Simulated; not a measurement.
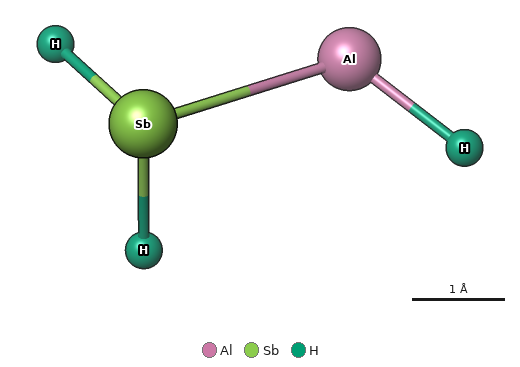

**Figure 1.** The input geometry (ball-and-stick view, seen on its broad side). Sticks mark near contacts. Bond lengths as drawn: Al–H 1.61 Å, Al–Sb 2.68 Å and H–Sb 1.71 to 1.72 Å.

# AlSbH3: nudged elastic band

The run: nudged elastic band of AlSbH3, multiplicity 2, SMILES [AlH][SbH2]. Method and program: UKS PBE0/def2-SVP.

One setting was made poor on purpose. It belongs to a series of runs on one base structure; here: band between the two ends.

**The program's output**
```
Engine: dft, x86_64-unknown-linux-gnu
Functional definition: PBE0
  parameter a = 0.25
  parameter kappa = 0.804
  parameter beta = 0.06672455060314922
  exchange = (1 - a)*pbe_x(kappa = kappa, mu = beta*pi^2/3) + a*exact_x
  correlation = pbe_c(beta = beta)
702 factors; integrals over basis functions are off by at most 3.2e-4 eV
mean field evaluation 1: about -13176.2819 eV, gradient 6.6e0 eV
mean field evaluation 2: about -13176.6236 eV, gradient 3.6e0 eV
mean field evaluation 4: about -13176.7559 eV, gradient 2.6e-1 eV
mean field evaluation 8: about -13176.7561 eV, gradient 9.0e-3 eV
mean field evaluation 16: about -13176.7561 eV, gradient 5.9e-5 eV
mean field -13176.75610833 eV, -484.2368554552 hartree, gradient 5.9e-5 eV, S^2 0.753169; 0 other end points of the search recorded, 0 dependent functions left out
the calculation of the forces begins
reference -13176.75613555 eV, -484.2368564553 hartree; 20, 19 occupied and 39, 40 virtual orbitals, 702 factors
702 factors; integrals over basis functions are off by at most 3.8e-4 eV
mean field evaluation 32: about -13176.7561 eV, gradient 6.0e-5 eV
mean field -13176.75612362 eV, -484.2368560169 hartree, gradient 6.0e-5 eV, S^2 0.753145; 0 other end points of the search recorded, 0 dependent functions left out
[... from here on the field's lines of each further geometry are left out, up to the last ...]
NEB iter   1: max|band force component| = 1.255e0 eV/Å  barrier→ = 1.2373 eV  barrier← = 1.2373 eV  Δτ_max = 0.0200 Å  (301 SCF iters)
NEB iter   2: max|band force component| = 1.026e0 eV/Å  barrier→ = 1.1765 eV  barrier← = 1.1765 eV  Δτ_max = 0.0200 Å  (248 SCF iters)
NEB iter   3: max|band force component| = 8.967e-1 eV/Å  barrier→ = 1.1234 eV  barrier← = 1.1235 eV  Δτ_max = 0.0172 Å  (250 SCF iters)
NEB iter   4: max|band force component| = 8.036e-1 eV/Å  barrier→ = 1.0829 eV  barrier← = 1.0829 eV  Δτ_max = 0.0200 Å  (250 SCF iters)
NEB iter   5: max|band force component| = 6.965e-1 eV/Å  barrier→ = 1.0412 eV  barrier← = 1.0413 eV  Δτ_max = 0.0127 Å  (255 SCF iters)
NEB iter   6: max|band force component| = 6.254e-1 eV/Å  barrier→ = 1.0162 eV  barrier← = 1.0162 eV  Δτ_max = 0.0200 Å  (248 SCF iters)
NEB iter   7: max|band force component| = 5.161e-1 eV/Å  barrier→ = 0.9802 eV  barrier← = 0.9802 eV  Δτ_max = 0.0093 Å  (260 SCF iters)
NEB iter   8: max|band force component| = 4.761e-1 eV/Å  barrier→ = 0.9634 eV  barrier← = 0.9635 eV  CI = image 5  Δτ_max = 0.0178 Å  (241 SCF iters)
NEB iter   9: max|band force component| = 4.515e-1 eV/Å  barrier→ = 0.9338 eV  barrier← = 0.9338 eV  CI = image 5  Δτ_max = 0.0200 Å  (254 SCF iters)
NEB iter  10: max|band force component| = 4.201e-1 eV/Å  barrier→ = 0.9052 eV  barrier← = 0.9052 eV  CI = image 5  Δτ_max = 0.0072 Å  (253 SCF iters)
NEB iter  11: max|band force component| = 4.033e-1 eV/Å  barrier→ = 0.8963 eV  barrier← = 0.8963 eV  CI = image 5  Δτ_max = 0.0142 Å  (223 SCF iters)
NEB iter  12: max|band force component| = 3.742e-1 eV/Å  barrier→ = 0.8801 eV  barrier← = 0.8801 eV  CI = image 5  Δτ_max = 0.0200 Å  (240 SCF iters)
NEB iter  13: max|band force component| = 3.327e-1 eV/Å  barrier→ = 0.8602 eV  barrier← = 0.8602 eV  CI = image 5  Δτ_max = 0.0056 Å  (245 SCF iters)
NEB iter  14: max|band force component| = 3.197e-1 eV/Å  barrier→ = 0.8554 eV  barrier← = 0.8554 eV  CI = image 5  Δτ_max = 0.0109 Å  (216 SCF iters)
NEB iter  15: max|band force component| = 2.943e-1 eV/Å  barrier→ = 0.8466 eV  barrier← = 0.8466 eV  CI = image 5  Δτ_max = 0.0158 Å  (233 SCF iters)
NEB iter  16: max|band force component| = 2.603e-1 eV/Å  barrier→ = 0.8354 eV  barrier← = 0.8354 eV  CI = image 5  Δτ_max = 0.0200 Å  (238 SCF iters)
NEB iter  17: max|band force component| = 2.187e-1 eV/Å  barrier→ = 0.8238 eV  barrier← = 0.8239 eV  CI = image 5  Δτ_max = 0.0036 Å  (235 SCF iters)
NEB iter  18: max|band force component| = 2.103e-1 eV/Å  barrier→ = 0.8222 eV  barrier← = 0.8222 eV  CI = image 5  Δτ_max = 0.0070 Å  (200 SCF iters)
NEB iter  19: max|band force component| = 1.939e-1 eV/Å  barrier→ = 0.8191 eV  barrier← = 0.8191 eV  CI = image 5  Δτ_max = 0.0102 Å  (223 SCF iters)
NEB iter  20: max|band force component| = 1.704e-1 eV/Å  barrier→ = 0.8152 eV  barrier← = 0.8152 eV  CI = image 5  Δτ_max = 0.0130 Å  (234 SCF iters)
NEB iter  21: max|band force component| = 1.409e-1 eV/Å  barrier→ = 0.8111 eV  barrier← = 0.8111 eV  CI = image 5  Δτ_max = 0.0154 Å  (236 SCF iters)
NEB iter  22: max|band force component| = 1.112e-1 eV/Å  barrier→ = 0.8074 eV  barrier← = 0.8074 eV  CI = image 5  Δτ_max = 0.0171 Å  (236 SCF iters)
NEB iter  23: max|band force component| = 7.799e-2 eV/Å  barrier→ = 0.8046 eV  barrier← = 0.8046 eV  CI = image 5  Δτ_max = 0.0200 Å  (239 SCF iters)
NEB iter  24: max|band force component| = 6.219e-2 eV/Å  barrier→ = 0.8031 eV  barrier← = 0.8031 eV  CI = image 5  Δτ_max = 0.0013 Å  (240 SCF iters)
NEB iter  25: max|band force component| = 6.062e-2 eV/Å  barrier→ = 0.8029 eV  barrier← = 0.8030 eV  CI = image 5  Δτ_max = 0.0025 Å  (195 SCF iters)
NEB iter  26: max|band force component| = 5.731e-2 eV/Å  barrier→ = 0.8027 eV  barrier← = 0.8027 eV  CI = image 5  Δτ_max = 0.0037 Å  (193 SCF iters)
NEB iter  27: max|band force component| = 5.203e-2 eV/Å  barrier→ = 0.8024 eV  barrier← = 0.8024 eV  CI = image 5  Δτ_max = 0.0048 Å  (196 SCF iters)
NEB iter  28: max|band force component| = 4.550e-2 eV/Å  barrier→ = 0.8020 eV  barrier← = 0.8020 eV  CI = image 5  Δτ_max = 0.0200 Å  (210 SCF iters)
NEB iter  29: max|band force component| = 9.213e-2 eV/Å  barrier→ = 0.8000 eV  barrier← = 0.8000 eV  CI = image 5  Δτ_max = 0.0200 Å  (26 SCF iters)
NEB iter  30: max|band force component| = 9.472e-2 eV/Å  barrier→ = 0.7983 eV  barrier← = 0.7983 eV  CI = image 5  Δτ_max = 0.0200 Å  (248 SCF iters)
NEB iter  31: max|band force component| = 9.253e-2 eV/Å  barrier→ = 0.7970 eV  barrier← = 0.7970 eV  CI = image 5  Δτ_max = 0.0200 Å  (240 SCF iters)
NEB iter  32: max|band force component| = 8.370e-2 eV/Å  barrier→ = 0.7961 eV  barrier← = 0.7961 eV  CI = image 5  Δτ_max = 0.0200 Å  (243 SCF iters)
NEB iter  33: max|band force component| = 7.658e-2 eV/Å  barrier→ = 0.7956 eV  barrier← = 0.7956 eV  CI = image 5  Δτ_max = 0.0200 Å  (243 SCF iters)
NEB iter  34: max|band force component| = 6.228e-2 eV/Å  barrier→ = 0.7955 eV  barrier← = 0.7955 eV  CI = image 5  Δτ_max = 0.0200 Å  (240 SCF iters)
the calculation of the forces begins
reference -13176.73124443 eV, -484.2359417236 hartree; 20, 19 occupied and 39, 40 virtual orbitals, 702 factors
702 factors; integrals over basis functions are off by at most 2.4e-4 eV
mean field -13175.96059077 eV, -484.2076207239 hartree, gradient 1.5e-5 eV, S^2 0.759612; 1 other end points of the search recorded, 0 dependent functions left out
the calculation of the forces begins
reference -13175.96061748 eV, -484.2076217055 hartree; 20, 19 occupied and 39, 40 virtual orbitals, 702 factors
NEB iter  35: max|band force component| = 2.831e-2 eV/Å  barrier→ = 0.7955 eV  barrier← = 0.7955 eV  CI = image 5  Δτ_max = 0.0000 Å  (521 SCF iters)
```

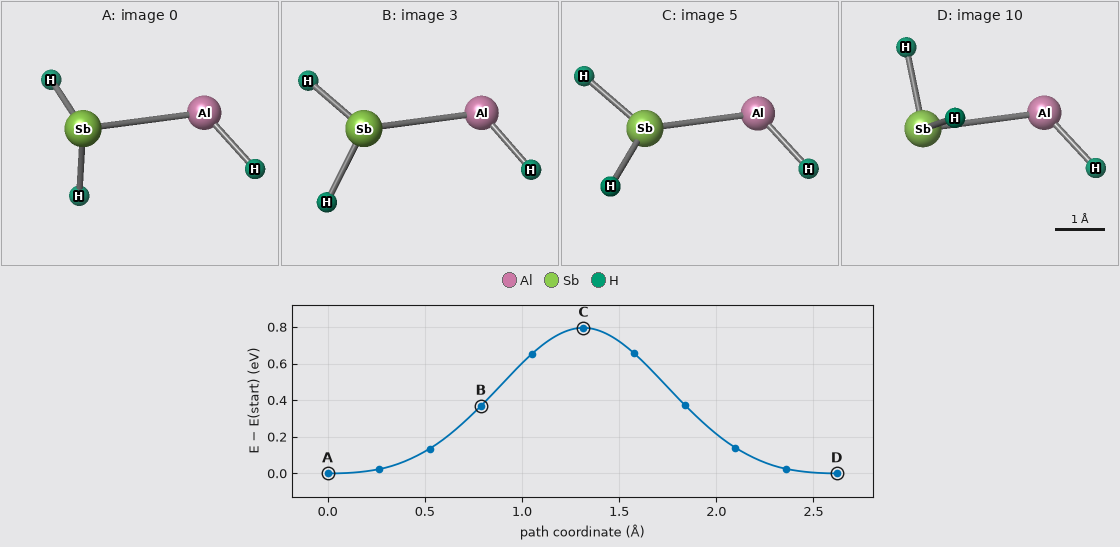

**Figure 2.** Images of the last band (counted from 0; ball-and-stick, seen at a tilt) above the energy along the path; the line is a cubic interpolation that uses the forces. The highest image is number 5, 0.796 eV above the start and 0.796 eV above the end (the climbing image); start and end have the same energy. The path is 2.62 Å long. The band converged in 35 iterations.

```
Total energy: -13175.96061748 eV, -484.2076217055 hartree
Atom 0 at     1.152575    -0.722432     1.168064 Å, force     0.000100    -0.001976     0.001483 eV/Å
Atom 1 at    -0.206989     0.539525    -0.508761 Å, force     0.009719    -0.002398     0.007090 eV/Å
Atom 2 at     0.468226    -2.043407     1.751287 Å, force    -0.001991    -0.001525     0.000033 eV/Å
Atom 3 at    -1.736028     0.274564    -1.165417 Å, force     0.005568     0.007181    -0.002134 eV/Å
Atom 4 at     0.322214     1.951750    -1.245174 Å, force    -0.013396    -0.001283    -0.006472 eV/Å
Dipole moment:     0.088368     0.028870     0.028103 e Å
this run last wrote the band of iteration 35 to [file]; this run last wrote the band within `neb.f_tol` of iteration 28 to [file]
```

**The last band as extended XYZ (Å, eV, eV/Å)**
```
5
Properties=species:S:1:pos:R:3:forces:R:3 image=0 energy=-13176.75611
Al    1.1408   -0.9197    0.4402   -0.0002  -0.0037   0.0049
Sb   -0.5420    1.1588    0.2595   -0.0079  -0.0061  -0.0010
H     0.5387   -2.2357    1.1552    0.0037   0.0009  -0.0023
H    -1.4699    0.1685   -0.7999    0.0018   0.0081   0.0036
H     0.3323    1.8281   -1.0551    0.0027   0.0008  -0.0053
5
Properties=species:S:1:pos:R:3:forces:R:3 image=1 energy=-13176.73327
Al    1.1744   -0.9442    0.5460   -0.0669   0.0300  -0.0713
Sb   -0.5486    1.0897    0.1601   -0.0473   0.0911   0.0874
H     0.5965   -2.2325    1.3314   -0.0075   0.0288  -0.0274
H    -1.5718    0.2562   -0.9396    0.1062  -0.0697   0.0139
H     0.3495    1.8308   -1.0980    0.0155  -0.0802  -0.0025
5
Properties=species:S:1:pos:R:3:forces:R:3 image=2 energy=-13176.62011
Al    1.2366   -0.9383    0.7137   -0.0870   0.0035  -0.2094
Sb   -0.4964    0.9758    0.0270   -0.2277   0.3297   0.3141
H     0.5773   -2.2076    1.4628    0.0090   0.0329  -0.0247
H    -1.6503    0.2900   -1.0396    0.2430  -0.1464  -0.0378
H     0.3328    1.8801   -1.1639    0.0627  -0.2197  -0.0422
5
Properties=species:S:1:pos:R:3:forces:R:3 image=3 energy=-13176.38692
Al    1.2538   -0.8937    0.8761    0.0252  -0.1002  -0.2930
Sb   -0.4127    0.8337   -0.1366   -0.3955   0.5376   0.6140
H     0.5428   -2.1593    1.5699   -0.0018   0.0249   0.0103
H    -1.7084    0.2928   -1.1021    0.2774  -0.1965  -0.1848
H     0.3244    1.9265   -1.2073    0.0947  -0.2657  -0.1465
5
Properties=species:S:1:pos:R:3:forces:R:3 image=4 energy=-13176.10182
Al    1.2197   -0.8162    1.0276    0.1067  -0.1433  -0.2368
Sb   -0.3117    0.6846   -0.3195   -0.3267   0.4472   0.6044
H     0.5046   -2.0999    1.6645   -0.0207   0.0223   0.0374
H    -1.7333    0.2821   -1.1391    0.1594  -0.1673  -0.2366
H     0.3207    1.9494   -1.2334    0.0812  -0.1589  -0.1684
5
Properties=species:S:1:pos:R:3:forces:R:3 image=5 energy=-13175.96059
Al    1.1526   -0.7224    1.1681    0.0001  -0.0020   0.0015
Sb   -0.2070    0.5395   -0.5088    0.0097  -0.0024   0.0071
H     0.4682   -2.0434    1.7513   -0.0020  -0.0015   0.0000
H    -1.7360    0.2746   -1.1654    0.0056   0.0072  -0.0021
H     0.3222    1.9518   -1.2452   -0.0134  -0.0013  -0.0065
5
Properties=species:S:1:pos:R:3:forces:R:3 image=6 energy=-13176.09979
Al    1.0716   -0.6211    1.2946   -0.1344   0.1735   0.1975
Sb   -0.0991    0.4053   -0.7018    0.3436  -0.4327  -0.6001
H     0.4155   -1.9820    1.8259    0.0185  -0.0293  -0.0332
H    -1.7150    0.2573   -1.1726   -0.1104   0.1865   0.2476
H     0.3271    1.9405   -1.2461   -0.1173   0.1021   0.1882
5
Properties=species:S:1:pos:R:3:forces:R:3 image=7 energy=-13176.38224
Al    0.9695   -0.5186    1.3900   -0.2042   0.2016   0.1217
Sb    0.0093    0.2791   -0.8952    0.3470  -0.4373  -0.7191
H     0.3580   -1.9148    1.9046    0.0161   0.0009  -0.0219
H    -1.6718    0.2427   -1.1701   -0.0156   0.1874   0.3390
H     0.3351    1.9116   -1.2293   -0.1432   0.0474   0.2802
5
Properties=species:S:1:pos:R:3:forces:R:3 image=8 energy=-13176.61569
Al    0.8420   -0.4161    1.4304   -0.1856   0.1303  -0.0344
Sb    0.1151    0.1717   -1.0711    0.1862  -0.2116  -0.4364
H     0.2951   -1.8348    1.9734    0.0064   0.0370  -0.0176
H    -1.5973    0.2178   -1.1398    0.0729   0.0757   0.2699
H     0.3452    1.8615   -1.1928   -0.0799  -0.0313   0.2185
5
Properties=species:S:1:pos:R:3:forces:R:3 image=9 energy=-13176.73122
Al    0.6980   -0.3137    1.4134   -0.0780   0.0443  -0.0580
Sb    0.2118    0.0905   -1.2044    0.0586  -0.0514  -0.1194
H     0.2180   -1.7329    2.0182   -0.0084   0.0307  -0.0252
H    -1.4999    0.1600   -1.0759    0.0490   0.0019   0.1231
H     0.3720    1.7962   -1.1513   -0.0211  -0.0255   0.0795
5
Properties=species:S:1:pos:R:3:forces:R:3 image=10 energy=-13176.75612
Al    0.7177   -0.3257    1.3167    0.0015   0.0122  -0.0051
Sb    0.2160    0.1081   -1.2822    0.0004  -0.0068  -0.0009
H     0.1745   -1.7249    1.9084   -0.0019  -0.0051  -0.0012
H    -1.4504    0.1352   -0.8548   -0.0025  -0.0006   0.0008
H     0.3421    1.8074   -1.0880    0.0026   0.0002   0.0065
```

This output came from the following input.

**The input**
```yaml
crystal:
  periodic: [false, false, false]
  atoms:
    - { symbol: Al, position_ang: [1.14081, -0.919702, 0.440232] }
    - { symbol: Sb, position_ang: [-0.541971, 1.158805, 0.259545] }
    - { symbol: H, position_ang: [0.538722, -2.235709, 1.155202] }
    - { symbol: H, position_ang: [-1.469855, 0.168487, -0.7999] }
    - { symbol: H, position_ang: [0.332293, 1.828119, -1.055079] }
magnetization:
  spin_polarized: true
  initial_magnetization: 1
basis:
  gaussian: { orbitals: def2-SVP }
hamiltonian:
  xc: pbe0
neb:
  order_check: false
  images: 9
  f_tol: 0.05
  max_iterations: 60
  initial_path: idpp
  max_displacement: 0.02
  optimiser: fire
  final_atoms:
    - { symbol: Al, position_ang: [1.07297328, -0.77903643, 0.77242008] }
    - { symbol: Sb, position_ang: [-0.23043524, 0.54098805, -1.16472122] }
    - { symbol: H, position_ang: [0.563767, -2.28339493, 1.05639583] }
    - { symbol: H, position_ang: [-1.61872494, 0.45749943, -0.1518486] }
    - { symbol: H, position_ang: [0.21241891, 2.06394387, -0.51224609] }
```

Launched with:
```bash
dft run input.yaml --threads 1 --pin off --max-ram 2048MiB --backend cpu --events-out ev --progress --plain --runs-dir out
```

**Key numbers**

```csv
quantity,value
outcome,converged
"highest image above the start",0.795 eV
"highest image above the end",0.795 eV
hardware,"1 thread of Intel Xeon (Granite Rapids), 192 GiB of memory available, shared host"
wall time,8.5 min
peak memory,0.22 GiB
```

**Remarks**

A deliberately poor setting: step length. Whether the highest image is a saddle point, and of what order, was not checked.
